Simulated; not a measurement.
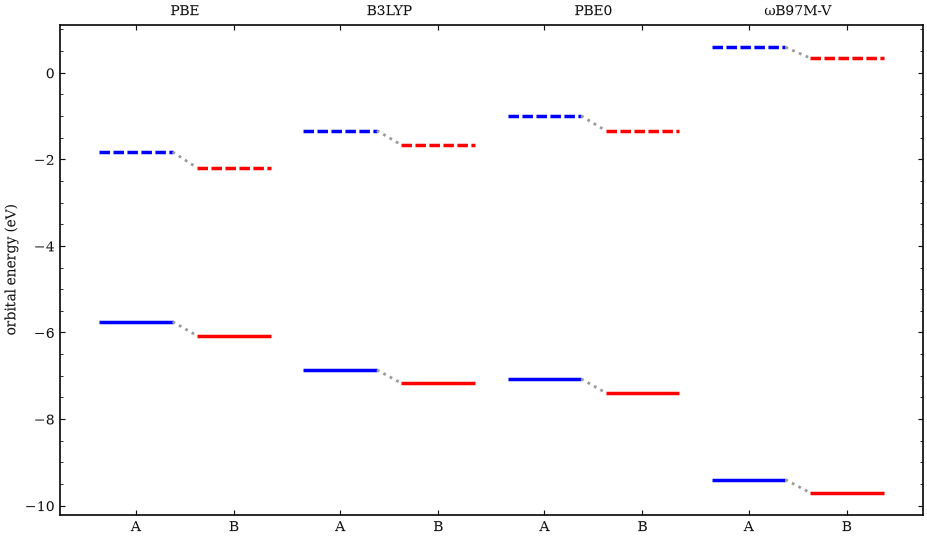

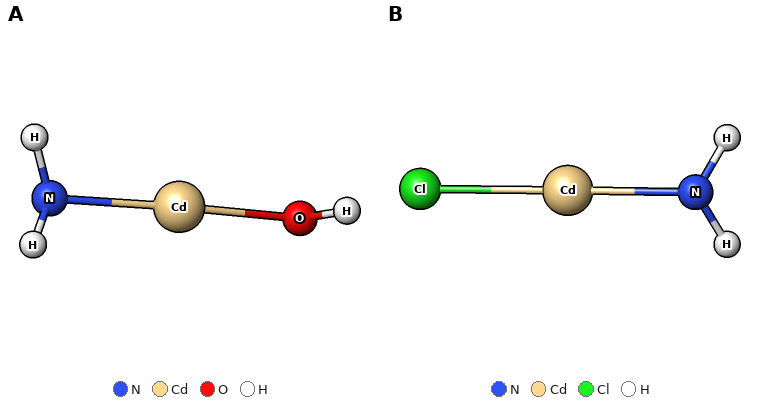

One change: A, CdNH₃O (SMILES [NH2][Cd][OH]), becomes B, CdNH₂Cl (SMILES [NH2][Cd][Cl]). OH on Cd is replaced by Cl. HOMO (solid) and LUMO (dashed) computed in def2-TZVPP at PBE0-D4/def2-TZVP geometries, both minima by their frequencies, gas phase. Empty levels above zero depend strongly on the basis.

> What does the change do to HOMO and LUMO?

PBE: the HOMO falls by 0.33 eV, the LUMO falls by 0.37 eV, and the separation goes from 3.92 to 3.88 eV. B3LYP: the HOMO falls by 0.31 eV, the LUMO falls by 0.33 eV, and the separation goes from 5.53 to 5.51 eV. PBE0: the HOMO falls by 0.32 eV, the LUMO falls by 0.34 eV, and the separation goes from 6.08 to 6.06 eV. ωB97M-V: the HOMO falls by 0.30 eV, the LUMO falls by 0.25 eV, and the separation goes from 9.99 to 10.04 eV.

> Do the functionals agree on the effect?

They agree on the direction for both levels; the HOMO shift lies between −0.33 and −0.30 eV and the LUMO shift between −0.37 and −0.25 eV, while the separations themselves differ by up to 6.2 eV between functionals.

Caveats: core potentials past krypton.
